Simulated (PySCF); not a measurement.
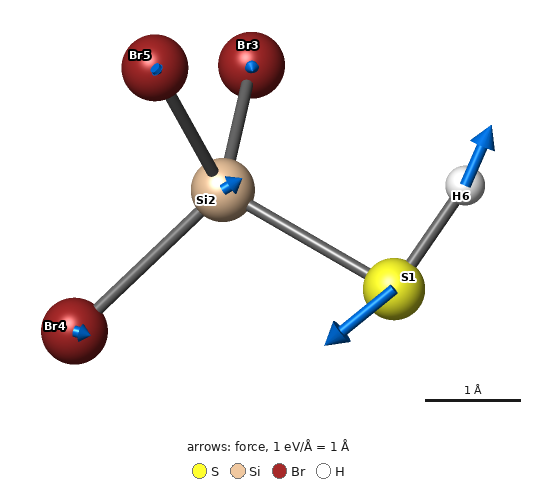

Starting geometry of SiHSBr3 with the computed forces as blue arrows. A ball-and-stick model, seen at a tilt.

The start comes from GFN2-xTB.

Method: PBE0-D3(BJ)/def2-SVP geometry optimisation, gas phase in PySCF 2.14.0, density-fitted response routines. 

Question: What follows when this structure is relaxed?

Answer: It isn't relaxed: the largest force vector, on S1, is 0.96 eV/Å. The final displacements follow the starting forces only in part (cosine between the two patterns 0.43). The atom that moves furthest after the best rigid fit is Br4 (0.056 Å). By element the largest moves are Br 0.056 Å, S 0.054 Å, H 0.054 Å, Si 0.018 Å. Some distances before and after: S1–Si2 2.145 → 2.119 Å, S1–H6 1.328 → 1.354 Å, Si2–Br3 2.220 → 2.212 Å. Among the angles between lasting bonds that change: S1–Si2–Br4 108.6° → 105.4°, Si2–S1–H6 95.5° → 93.4°. The energy falls by 0.61 kcal/mol in 3 geometry steps.

Cost: the PBE0-D3(BJ)/def2-SVP geometry optimisation behind this (6 atoms in its input) took 61 s of wall time on one thread (processor not recorded).
